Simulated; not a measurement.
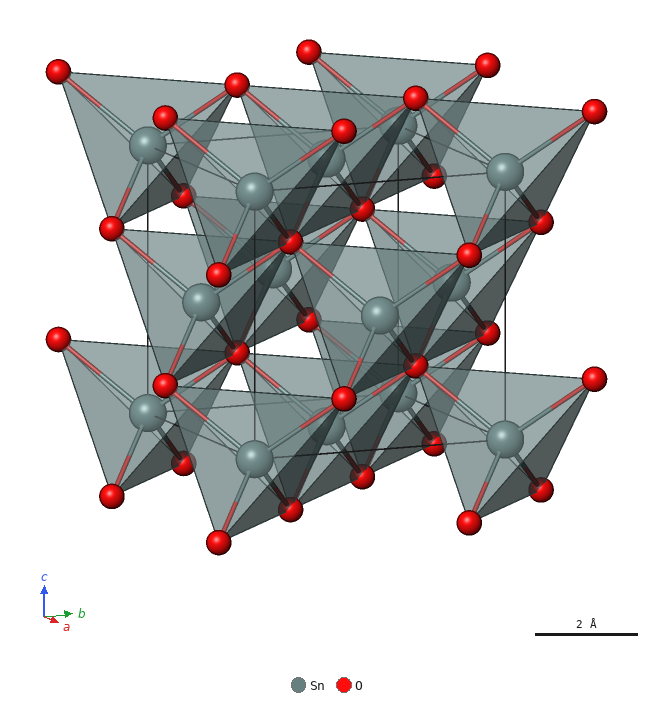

Figure 1. The input geometry (polyhedral view of the cell 4 times as large as that of the calculation, set on its symmetry axes, seen slightly off an axis; polyhedra are completed across the faces of the cell).

# Geometry relaxation of SnO

- system: SnO (F-43m, 2 atoms in the cell)
- method: DFT, r2SCAN+rVV10, plane waves, PAW, no spin polarisation

The structure was built on a prototype by a generator. The geometry comes from this level: PBEsol.

The input:
```yaml
crystal:
  lattice:
    - [0.0, 2.6866387061, 2.6866387061]
    - [2.6866387061, 0.0, 2.6866387061]
    - [2.6866387061, 2.6866387061, 0.0]
  atoms:
    - { symbol: Sn, position: [0.0, 0.0, 0.0] }
    - { symbol: O, position: [0.75, 0.75, 0.75] }
kpoints:
  mp_grid: { grid: [8, 8, 8] }
hamiltonian:
  xc: r2scan
  dispersion: rvv10
scf:
  occupations: { method: fermi_dirac, width: 0.03 }
relax:
  f_tol: 0.01
  cell: {}
  max_steps: 120
```

Launch command:
```bash
dft run input.yaml --threads 2 --pin off --max-ram 2211MiB --backend cpu --events-out ev --progress --plain --runs-dir out
```

Output:
```
Engine: dft, x86_64-unknown-linux-gnu
Pseudopotentials: kind: paw
Pseudopotential: Sn, paw, valence charge 14, recommended cutoff 500 eV (meta_gga), Sn.paw
Pseudopotential: O, paw, valence charge 6, recommended cutoff 500 eV (meta_gga), O.paw
Functional definition: r2SCAN+rVV10
  parameter k0 = 0.174
  parameter k1 = 0.065
  parameter a1 = 4.9479
  exchange = r2scan_x(k0 = k0, k1 = k1, a1 = a1)
  correlation = r2scan_c + rvv10(11.95, 0.0093)
Crystal: 2 atoms, lattice volume = 38.784 Å³
Basis set: ecut = 500 eV, 941 PW (Γ), exchange–correlation on 128×128×128 points (64 copies of the dense FFT grid, shifted against one another)
Bands: 14, of which v1, the nominal top of the filled ones, is band 10 counted from 1 (9 counted from 0)
Symmetry: 24 space group operations
Space group: F-43m (ITA 216), of the structure as read, at distance tolerance 3.4e-5 Å
k-points: 29 of 512 (time reversal used)
Non-local potential: Sn, projectors of the file, l = 0: 2, l = 1: 2, l = 2: 2, l = 3: 2
Non-local potential: O, projectors of the file, l = 0: 2, l = 1: 2, l = 2: 1
PAW form: soft (Blöchl's): semilocal exchange-correlation on the pseudo side does not see the compensation charge
rVV10 density: all electrons in the spheres
PAW frozen core: Sn, regenerated for the run's functional (the file was generated under x = pbe(κ = 0.804, μ = 0.2195149727645171), c = pbe(β = 0.06672455060314922))
PAW frozen core: O, regenerated for the run's functional (the file was generated under x = pbe(κ = 0.804, μ = 0.2195149727645171), c = pbe(β = 0.06672455060314922))
PAW one-centre angular grid: Sn, 590 points (default); XC on 249 of its mesh's 2787 points in the sphere
PAW one-centre angular grid: O, 302 points (default); XC on 160 Gauss nodes
Initial density: superposition of atomic densities (neutral atoms: chi_scale 0, normalization atom), corrected by the library's trained network
Initial wavefunctions: pseudopotential atomic-orbital guess
Functional: x = r2scan, c = r2scan + rvv10(b = 11.95, C = 0.0093); τ floored in thin density (d = 2e-4 eV/Å³)
SCF iter   1: F=—  HF=-6603.833801 eV  |F-HF|=—  |Δ(HF+E_count)|=         —  Δρ=6.82e-3  dr2=7.41e-3  dr2_τ=2.41e-2  ethr=1.77e-3  ⟨swp⟩=5.7  Hψ=2304  notcnv=0
preconditioner: auto → Kerker (q_TF=auto, 2.443 Å⁻¹)  [metal: Δε(μ)=0.065 eV  Ē_g=20.027 eV  σ=0.030 eV  W_gap=0.47  n_scr=14 (ndim 8)  ℏωp=26.7 eV  f_vac=0.023  D(μ)=0.70/eV (n_scr^D=0)]
SCF iter   2: F=—  HF=-6603.862473 eV  |F-HF|=—  |Δ(HF+E_count)|=   2.87e-2  Δρ=4.15e-3  dr2=6.56e-3  dr2_τ=4.55e-4  ethr=3.71e-5  ⟨swp⟩=3.0  Hψ=1045  notcnv=0
preconditioner: auto → none  [insulator: Δε(μ)=0.087 eV  Ē_g=19.989 eV  σ=0.030 eV  W_gap=0.59  n_scr=14 (ndim 8)  ℏωp=26.7 eV  f_vac=0.023  D(μ)=0.60/eV (n_scr^D=0)  ε∞_Penn≈2.8]
SCF iter   3: F=—  HF=-6603.863070 eV  |F-HF|=—  |Δ(HF+E_count)|=   5.97e-4  Δρ=4.83e-3  dr2=7.49e-3  dr2_τ=9.09e-4  ethr=3.28e-5  ⟨swp⟩=2.0  Hψ=667  notcnv=0
SCF iter   4: F=—  HF=-6603.861884 eV  |F-HF|=—  |Δ(HF+E_count)|=   1.19e-3  Δρ=9.82e-4  dr2=4.64e-4  dr2_τ=2.08e-5  ethr=3.28e-5  ⟨swp⟩=2.1  Hψ=552  notcnv=0
SCF iter   5: F=—  HF=-6603.861833 eV  |F-HF|=—  |Δ(HF+E_count)|=   5.19e-5  Δρ=1.36e-4  dr2=4.83e-6  dr2_τ=3.77e-7  ethr=2.32e-6  ⟨swp⟩=2.0  Hψ=476  notcnv=0
SCF iter   6: F=—  HF=-6603.861843 eV  |F-HF|=—  |Δ(HF+E_count)|=   1.04e-5  Δρ=1.42e-4  dr2=8.97e-6  dr2_τ=5.24e-7  ethr=2.41e-8  ⟨swp⟩=2.0  Hψ=556  notcnv=0
SCF iter   7: F=—  HF=-6603.861842 eV  |F-HF|=—  |Δ(HF+E_count)|=   1.06e-6  Δρ=2.20e-5  dr2=1.98e-7  dr2_τ=6.36e-9  ethr=2.41e-8  ⟨swp⟩=2.1  Hψ=513  notcnv=0
SCF iter   8: F=-6603.861842 eV  HF=-6603.861842 eV  |F-HF|=7.52e-9  |Δ(HF+E_count)|=   9.17e-9  Δρ=4.87e-6  dr2=1.04e-8  dr2_τ=6.09e-10  ethr=5.00e-10  ⟨swp⟩=4.7  Hψ=1262  notcnv=0
SCF 1 converged in 8 iterations: F = -6603.861842 eV  dr2 = 1.04e-8
  greatest PAW one-centre occupation: 0.992 electrons in one spin orbital (limit 2), on the Sn atom at site 0 (counted from 0), in its partial waves of l = 2
relax step   1: F+E_penalty+E_count = -6603.86184189 eV  Δ(F+E_penalty+E_count) = +0.000e0 eV  max|allowed force component| = 5.921e-16 eV/Å  Δτ_max = 0.0000 Å  P = +0.343 GPa  Ω = 38.784 Å³  (8 SCF iters, dr2 threshold 1.00e-7 eV, accepted)
Crystal: 2 atoms, lattice volume = 38.989 Å³
Basis set: ecut = 500 eV, 965 PW (Γ), exchange–correlation on 128×128×128 points (64 copies of the dense FFT grid, shifted against one another)
rVV10 density: all electrons in the spheres
Initial density: handed on by an earlier stage of this run
Initial wavefunctions: those handed on with the density
iter 1 solved again at ethr=5.45e-7 eV; its pass at ethr=3.10e-3 eV (dr2=1.09e-4 eV) is discarded
SCF iter   1: F=—  HF=-6603.861568 eV  |F-HF|=—  |Δ(HF+E_count)|=         —  Δρ=4.26e-4  dr2=1.05e-4  dr2_τ=1.63e-4  ethr=5.45e-7  ⟨swp⟩=2.0  Hψ=2480  notcnv=0
automatic band count: iteration 1 solves 13 bands in place of 14: the levels show a gap, and the empty bands left out lie too high to hold charge; the band table lists the bands solved (type scf.n_extra_bands for more)
preconditioner: auto → none  [insulator: Δε(μ)=0.089 eV  Ē_g=18.773 eV  σ=0.030 eV  W_gap=0.61  n_scr=14 (ndim 8)  ℏωp=26.6 eV  f_vac=0.024  D(μ)=0.60/eV (n_scr^D=0)  ε∞_Penn≈3.0]
SCF iter   2: F=—  HF=-6603.862096 eV  |F-HF|=—  |Δ(HF+E_count)|=   5.28e-4  Δρ=9.60e-4  dr2=3.52e-4  dr2_τ=3.71e-5  ethr=5.25e-7  ⟨swp⟩=2.9  Hψ=780  notcnv=0  recentre
SCF iter   3: F=—  HF=-6603.862031 eV  |F-HF|=—  |Δ(HF+E_count)|=   6.45e-5  Δρ=1.92e-4  dr2=1.06e-5  dr2_τ=9.61e-7  ethr=5.25e-7  ⟨swp⟩=2.0  Hψ=519  notcnv=0
SCF iter   4: F=—  HF=-6603.862037 eV  |F-HF|=—  |Δ(HF+E_count)|=   5.96e-6  Δρ=2.49e-4  dr2=3.20e-5  dr2_τ=1.94e-6  ethr=5.29e-8  ⟨swp⟩=2.0  Hψ=526  notcnv=0  recentre
SCF iter   5: F=—  HF=-6603.862031 eV  |F-HF|=—  |Δ(HF+E_count)|=   5.53e-6  Δρ=6.26e-5  dr2=1.97e-6  dr2_τ=1.43e-7  ethr=5.29e-8  ⟨swp⟩=2.0  Hψ=509  notcnv=0
SCF iter   6: F=—  HF=-6603.862032 eV  |F-HF|=—  |Δ(HF+E_count)|=   5.79e-7  Δρ=8.26e-5  dr2=3.74e-6  dr2_τ=1.34e-7  ethr=9.84e-9  ⟨swp⟩=2.1  Hψ=453  notcnv=0
SCF iter   7: F=—  HF=-6603.862032 eV  |F-HF|=—  |Δ(HF+E_count)|=   5.31e-8  Δρ=8.25e-5  dr2=3.30e-6  dr2_τ=1.35e-7  ethr=9.84e-9  ⟨swp⟩=1.0  Hψ=377  notcnv=0
SCF iter   8: F=—  HF=-6603.862032 eV  |F-HF|=—  |Δ(HF+E_count)|=   4.49e-7  Δρ=3.50e-5  dr2=5.79e-7  dr2_τ=2.31e-8  ethr=9.84e-9  ⟨swp⟩=1.2  Hψ=392  notcnv=0
SCF iter   9: F=-6603.862031 eV  HF=-6603.862031 eV  |F-HF|=6.83e-9  |Δ(HF+E_count)|=   8.96e-8  Δρ=4.21e-6  dr2=8.44e-9  dr2_τ=2.42e-10  ethr=1.00e-9  ⟨swp⟩=3.5  Hψ=1333  notcnv=0
SCF 2 converged in 9 iterations: F = -6603.862031 eV  dr2 = 8.44e-9
relax step   2: F+E_penalty+E_count = -6603.86203141 eV  Δ(F+E_penalty+E_count) = -1.895e-4 eV  max|allowed force component| = 5.551e-16 eV/Å  Δτ_max = 0.0000 Å  P = +0.027 GPa  Ω = 38.989 Å³  energy of the carried Pulay correction = -4.661e-5 eV  (9 SCF iters, dr2 threshold 2.00e-7 eV, accepted)
rVV10 density: all electrons in the spheres
Initial wavefunctions: pseudopotential atomic-orbital guess (no wavefunctions were taken with the density)
iter 1 solved again at ethr=9.33e-8 eV; its pass at ethr=3.10e-3 eV (dr2=1.87e-5 eV) is discarded
SCF iter   1: F=—  HF=-6603.862086 eV  |F-HF|=—  |Δ(HF+E_count)|=         —  Δρ=1.25e-5  dr2=1.29e-8  dr2_τ=1.86e-8  ethr=9.33e-8  ⟨swp⟩=2.9  Hψ=3286  notcnv=0
preconditioner: auto → none  [insulator: Δε(μ)=0.089 eV  Ē_g=19.963 eV  σ=0.030 eV  W_gap=0.61  n_scr=14 (ndim 8)  ℏωp=26.6 eV  f_vac=0.023  D(μ)=0.62/eV (n_scr^D=0)  ε∞_Penn≈2.8]
SCF iter   2: F=—  HF=-6603.862081 eV  |F-HF|=—  |Δ(HF+E_count)|=   5.45e-6  Δρ=8.23e-6  dr2=1.17e-8  dr2_τ=3.75e-9  ethr=6.43e-11  ⟨swp⟩=2.2  Hψ=705  notcnv=0
SCF iter   3: F=—  HF=-6603.862081 eV  |F-HF|=—  |Δ(HF+E_count)|=  1.93e-10  Δρ=5.09e-6  dr2=1.96e-9  dr2_τ=1.80e-9  ethr=5.85e-11  ⟨swp⟩=2.0  Hψ=494  notcnv=0
SCF iter   4: F=—  HF=-6603.862081 eV  |F-HF|=—  |Δ(HF+E_count)|=   2.97e-9  Δρ=1.43e-6  dr2=9.76e-11  dr2_τ=1.46e-10  ethr=9.82e-12  ⟨swp⟩=2.2  Hψ=508  notcnv=0
SCF iter   5: F=-6603.862081 eV  HF=-6603.862081 eV  |F-HF|=1.27e-11  |Δ(HF+E_count)|=  2.81e-10  Δρ=2.52e-7  dr2=3.54e-12  dr2_τ=4.54e-12  ethr=1.00e-12  ⟨swp⟩=5.9  Hψ=1603  notcnv=0
SCF 3 converged in 5 iterations: F = -6603.862081 eV  dr2 = 3.54e-12
relax step   3: F+E_penalty+E_count = -6603.86208077 eV  Δ(F+E_penalty+E_count) = -4.936e-5 eV  max|allowed force component| = 5.181e-16 eV/Å  Δτ_max = 0.0000 Å  P = +0.025 GPa  Ω = 38.989 Å³  stress off target by 2.54e-2 GPa  SCF on the basis re-selected at this cell (its energy is not comparable with the rows above)  (5 SCF iters)
```

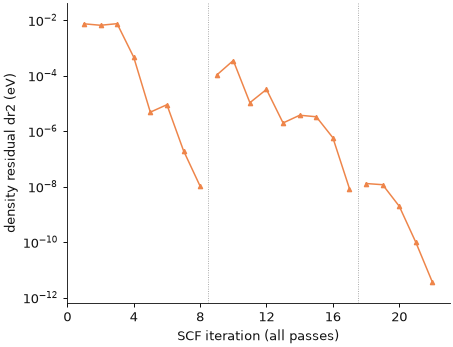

Figure 2. Convergence of the self-consistent field: density residual dr2 against the SCF iteration. The dotted lines part the SCF passes of the relaxation: geometry steps, rejected trials and re-solves on a re-selected basis. The passes take 8, 9 and 5 iterations.

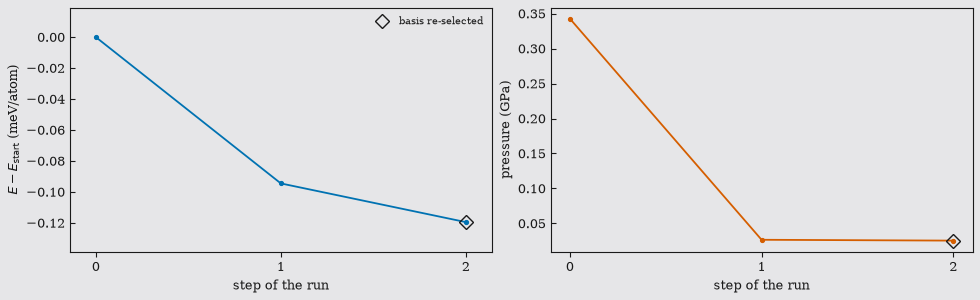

Figure 3. Progress of the relaxation, step by step (the first geometry is step 0 here and step 1 in the log). After 1 geometry step the energy has fallen by 0.1 meV per atom. All forces vanish by symmetry, so only the cell relaxes. The pressure goes from 0.34 to 0.03 GPa. No atom moves by more than 0.005 Å relative to the cell. The volume changes by +0.5 %, with a = b = c 5.373 → 5.383 Å (+0.2 %). Distances before and after: Sn1–O2 2.327 → 2.331 Å. The space group stays F-43m (No. 216). A last SCF at the same geometry on a re-selected plane-wave basis shifts the energy by next to nothing (0.0 meV per atom). (Atoms are counted from 1 in the order of the input.)

```
basis re-selected at this cell: Δ(F+E_penalty+E_count) = -4.936e-5 eV, ΔP = -0.001 GPa vs the last step (what re-selecting the basis moved, of the pressure what is left beyond the Pulay correction that the steps carried, after the strain that the cell walked since its last selection, with what the two solves' SCF thresholds leave and, on support functions, any second-order correction that the steps lacked; it is no measure of the basis error at this ecutwfc). This SCF's stress stands 2.54e-2 GPa from its target on what of the cell is left free (relax.cell.stress_tol is 5.00e-2 GPa) and its largest allowed force component is 5.18e-16 eV/Å (relax.f_tol is 1.00e-2 eV/Å): within both
SCF converged after 5 iterations
Free energy (F): -6603.862081 eV
Harris-Foulkes:  -6603.862081 eV  (|F-HF|=1.27e-11)
Internal energy: -6603.860336 eV  (E = F + TS)
E sigma→0 (E₀):  -6603.861208 eV
Entropy (-TS):   -0.001745 eV (-0.872 meV/atom)
Fermi energy:    8.869575 eV
--- Per-component energies (eV) ---
  E_band       = -128.058868
  E_kinetic    = 360.006203
  E_local      = -1317.330530  (includes V_loc(G=0)·N_el)
  E_nonlocal   = 14.098936
  E_hartree    = 703.200926
  E_xc         = -446.349148
  E_vxc        = -210.168201  (∫ρ·V_xc dr)
  E_paw        = -4315.217526  (= ΣΔE_a)
  E_vpaw       = -394.604633  (= ΣTr[D̂ρ^β])
  E_aug_tail   = 0.000723  (compensation charges beyond the density's cutoff)
  E_vtau       = 13.536743  (kinetic-family band-sum trace: ∫τ·v_τ [+ j·A + Jᵃ·Aᵃ] dr)
  E_ewald      = -1602.973300
  E_core_change = 0.703379  (= ΣΔE_core)
  E_smearing   = -0.001745  (= −TS)
  E_closure    = 0.000000  (closes the sum)
  Σ components = -6603.862081   (vs F -6603.862081, Δ=0.00e0)
--- Forces (eV/Å), atoms counted from 1 ---
  atom   1  Sn     0.00000000     0.00000000     0.00000000
  atom   2  O     -0.00000000     0.00000000    -0.00000000
  max |Σ_I F_I| component: 1.67e-16 eV/Å
--- Stress (GPa, compression-positive) ---
        0.025439       0.000000      -0.000000
       -0.000000       0.025439       0.000000
       -0.000000       0.000000       0.025439
  P = ⅓ Tr σ = 0.0254 GPa (0.254 kbar)
--- Relaxed structure (2 steps of the walk, 2 accepted, 1 SCFs on fresh bases) ---
  F+E_penalty+E_count = -6603.86208077 eV   max|allowed force component| = 5.181e-16 eV/Å   (the final SCF, on the basis selected at the relaxed cell)
  cell:  # Å, volume = 38.9894 Å³
    - [-2.5476860164477946e-34, 2.6913620225351926, 2.6913620225351926]
    - [2.6913620225351926, -4.203681927138862e-33, 2.6913620225351926]
    - [2.6913620225351926, 2.6913620225351926, -5.069895172731112e-33]
  atoms:
    - { symbol: Sn, position: [-1.9758311369387883e-33, 1.7458402109459135e-33, 1.6950629935189154e-33] }
    - { symbol: O, position: [0.75, 0.75, 0.75] }
```

Trajectory as extended XYZ (Å, eV, eV/Å), 3 frames, from step=1 to step=3:
```
2
Lattice="0.0000 2.6866 2.6866 2.6866 0.0000 2.6866 2.6866 2.6866 0.0000" Properties=species:S:1:pos:R:3:forces:R:3 step=1 energy=-6603.86184 pressure_GPa=0.34
Sn    0.0000    0.0000    0.0000    0.0000   0.0000   0.0000
O     4.0300    4.0300    4.0300    0.0000   0.0000   0.0000
2
Lattice="0.0000 2.6914 2.6914 2.6914 0.0000 2.6914 2.6914 2.6914 0.0000" Properties=species:S:1:pos:R:3:forces:R:3 step=2 energy=-6603.86203 pressure_GPa=0.03
Sn    0.0000    0.0000    0.0000    0.0000   0.0000   0.0000
O     4.0370    4.0370    4.0370    0.0000   0.0000   0.0000
2
Lattice="0.0000 2.6914 2.6914 2.6914 0.0000 2.6914 2.6914 2.6914 0.0000" Properties=species:S:1:pos:R:3:forces:R:3 step=3 energy=-6603.86208 pressure_GPa=0.03
Sn    0.0000    0.0000    0.0000    0.0000   0.0000   0.0000
O     4.0370    4.0370    4.0370    0.0000   0.0000   0.0000
```

Results in brief:

| quantity | value |
| --- | --- |
| outcome | converged |
| space group (tolerance 0.01 Å) | F-43m (216) |
| electrons treated | 20 |
| free energy | −6603.8621 eV |
| Fermi energy | 8.870 eV |
| pressure | 0.03 GPa |
| final volume | 38.99 Å³ |
| largest force (length of the vector) at the end | under 0.001 eV/Å |
| final cell | a = 3.806 Å, b = 3.806 Å, c = 3.806 Å, α = 60.00°, β = 60.00°, γ = 60.00° |
| hardware | 2 threads of Intel Xeon (Sapphire Rapids), 32 GiB of memory available, shared host |
| wall time | 8.7 s (CPU time 17 s) |
| peak memory | 0.55 GiB |
